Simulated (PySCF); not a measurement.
Consider C$_{4}$H$_{7}$FSeSi$_{2}$ (SMILES C#C/C(=C\F)[SiH2][Se][SiH3]).

```yaml
atoms:
  - { symbol: C, position_ang: [-3.2280, 1.1024, -1.5993] }
  - { symbol: C, position_ang: [-2.4902, 0.4172, -0.9450] }
  - { symbol: C, position_ang: [-1.6014, -0.3697, -0.1858] }
  - { symbol: C, position_ang: [-2.0197, -1.4083, 0.5357] }
  - { symbol: F, position_ang: [-3.3033, -1.7830, 0.5986] }
  - { symbol: Si, position_ang: [0.2136, 0.1341, -0.2586] }
  - { symbol: Se, position_ang: [1.3956, -1.3012, 1.0707] }
  - { symbol: Si, position_ang: [3.5112, -0.4744, 0.8258] }
  - { symbol: H, position_ang: [-3.8861, 1.6891, -2.1675] }
  - { symbol: H, position_ang: [-1.3794, -2.0437, 1.1330] }
  - { symbol: H, position_ang: [0.7118, 0.0302, -1.6311] }
  - { symbol: H, position_ang: [0.3847, 1.4969, 0.2477] }
  - { symbol: H, position_ang: [3.8500, -0.5299, -0.5915] }
  - { symbol: H, position_ang: [4.3256, -1.3605, 1.6405] }
  - { symbol: H, position_ang: [3.5112, 0.9032, 1.3048] }
```

Geometry: GFN2-xTB.

Method: PySCF, PBE0/def2-SVPD, SCF density, gas phase.

> What can the converged electron density and electron localisation function tell about the bonding?

C–C (1.20 Å): the density is about 2.7 e/Å³ at the midpoint; the ELF peaks at about 0.80 between the atoms; a short, multiple covalent bond.
C–F (1.34 Å): ρ at the midpoint is about 2.3 e/Å³; the ELF peaks at about 0.85 between the atoms (a shared but strongly polarised pair).
C–Si (1.89 Å): the density is about 0.92 e/Å³ at the midpoint; the ELF peaks at about 0.95 between the atoms: localised, covalent bonding.
Si–Se (2.28 Å): ρ at the midpoint is about 0.7 e/Å³, with its minimum of 0.56 e/Å³ about 0.8 Å from Si; the ELF peaks at about 0.90 between the atoms; a shared electron pair.

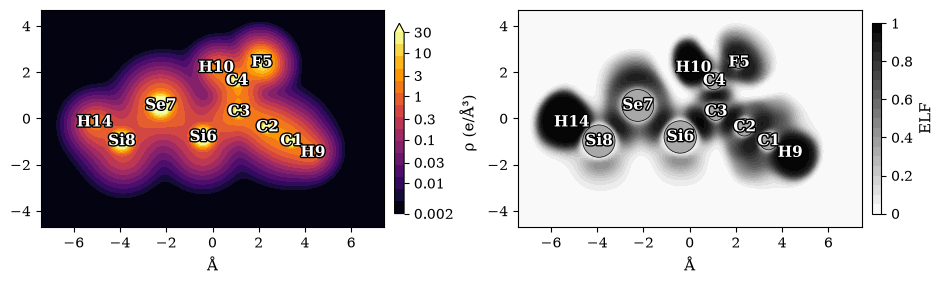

Computed electron density and electron localisation function on the plane of atoms F5, C4 and H10, in this order. Grey discs cover the atomic cores in the ELF map. 

Time and hardware: a run of the TDDFT PBE0/def2-SVPD calculation behind this (15 atoms in its input) took 60 s of wall time on one thread of Arm Neoverse V2, with a peak memory of 1 GiB. The host was shared with other jobs.
